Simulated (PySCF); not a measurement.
## Single-point calculation of C6H6

System: C6H6.
Method: PBE/def2-SVP, RKS (PySCF 2.14.0).

The geometry comes from this level: GFN2-xTB.

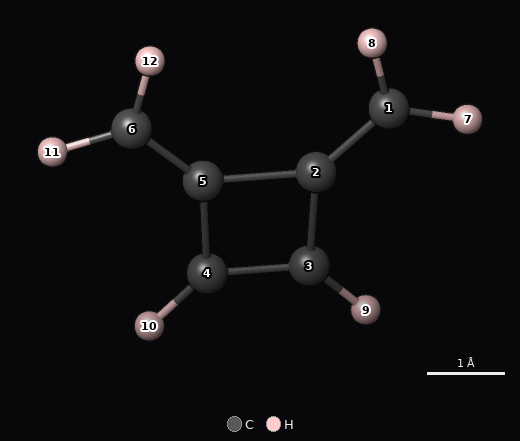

Figure 1. The structure as given in the input (ball-and-stick view, seen at a tilt; atoms are numbered from 1 in the order of the input).

Input (run.py):
```python
from pyscf import gto, dft

mol = gto.M(
    atom='''
C      0.512154    -3.568464     0.723236
C      0.716263    -1.086328     0.559378
C      2.498520     0.863397     1.433660
C      1.136198     2.755863     0.396049
C     -0.790624     1.011192    -0.596662
C     -2.897082     1.194005    -1.923061
H      1.900970    -4.689866     1.701793
H     -1.048911    -4.565465    -0.118807
H      4.224993     0.768759     2.496479
H      1.340269     4.773051     0.304737
H     -3.605560     2.994328    -2.558784
H     -3.987209    -0.450473    -2.417999
''',
    charge=0,
    unit='bohr',
    max_memory=1860,
    basis='def2-svp',
    verbose=3,
)

ks = dft.RKS(mol)
ks.xc = 'pbe'
ks.conv_tol = 1e-10
ks.grids.level = 5
ks.kernel()
if not ks.converged:
    ks = ks.newton().run(ks.mo_coeff, ks.mo_occ)

e_final = ks.e_tot
print('Final energy', e_final)
```

Run as:
```bash
OMP_NUM_THREADS=1 python run.py
```

What the program printed:
```
converged SCF energy = -231.667867625859
Final energy -231.66786762585903
```

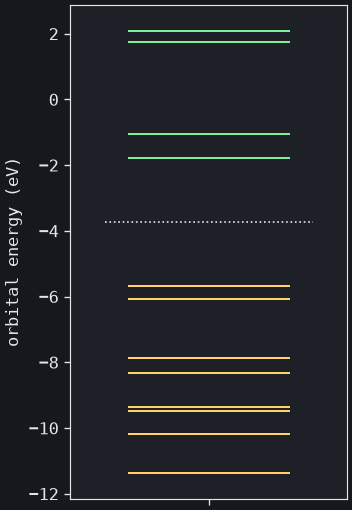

Figure 2. Orbital energies near the frontier; the dotted line parts filled from empty levels, and levels within 0.02 eV of each other stand side by side. Highest filled −5.69 eV, lowest empty −1.78 eV, 3.91 eV apart.

Key numbers:

| quantity | value |
| --- | --- |
| outcome | converged |
| total energy | −231.667868 hartree |
| basis functions | 114 |
| HOMO | −5.69 eV |
| LUMO | −1.78 eV |
| dipole moment | 0.56 D |
| hardware | 1 thread of Intel Xeon @ 2.70GHz, 189 GiB of memory available, shared host |
| wall time | 50 s |
| peak memory | 0.62 GiB |
